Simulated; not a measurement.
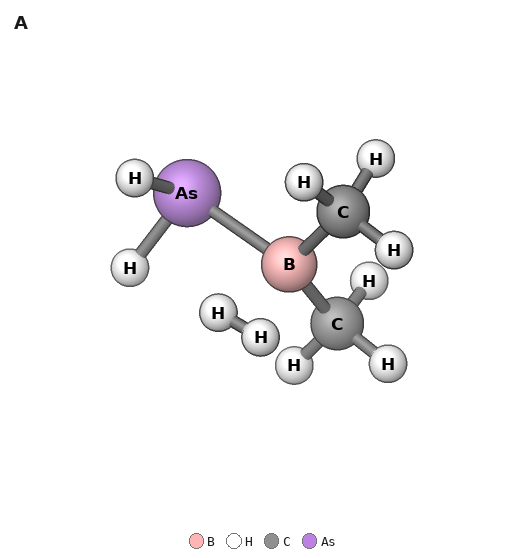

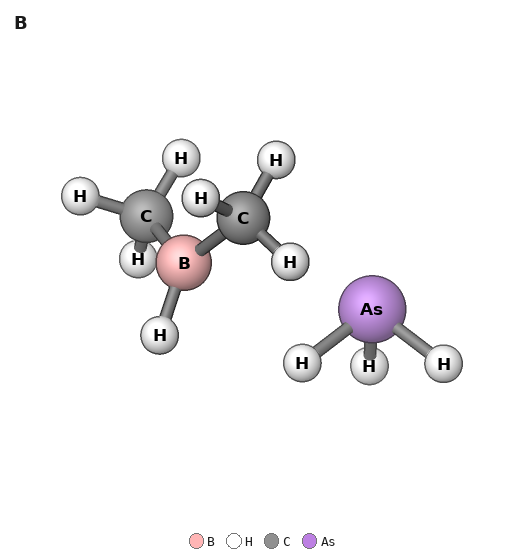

2 stationary structures of one formula. Geometries: PBE0-D4/def2-TZVP. Electronic energies: CAM-B3LYP-D4/def2-TZVPP, without zero-point energy. Each is one conformer, not always the lowest.

### Rank them by energy, lowest first.

B is lowest (a saddle point of order 1); A lies 49.6 kJ/mol above it (a minimum).

Give E(B) − E(A) in kJ/mol at these levels too: B3LYP-D4/def2-TZVPP; CAM-B3LYP-D4/def2-TZVPP; ωB97M-V/def2-SVP; PBE-D4/STO-3G; PBE0-D4/def2-SVP; ωB97M-V/def2-TZVPP; RHF-MP2 (frozen core)/def2-QZVPP; ωB97X-V/def2-TZVPP.

```csv
level,E(B) − E(A) (kJ/mol)
B3LYP-D4/def2-TZVPP,−45.9
CAM-B3LYP-D4/def2-TZVPP,−49.6
ωB97M-V/def2-SVP,−38.9
PBE-D4/STO-3G,−68.8
PBE0-D4/def2-SVP,−21.3
ωB97M-V/def2-TZVPP,−40.9
RHF-MP2 (frozen core)/def2-QZVPP,−23.8
ωB97X-V/def2-TZVPP,−42.2
```

Time and hardware: 16 timed runs behind this (inputs of 14 atoms) took 1.1 to 51 s of wall time each (median 6.8 s), on 8 threads of Intel Xeon at 2.5 GHz. The hosts were shared with other jobs. The program was a development build.
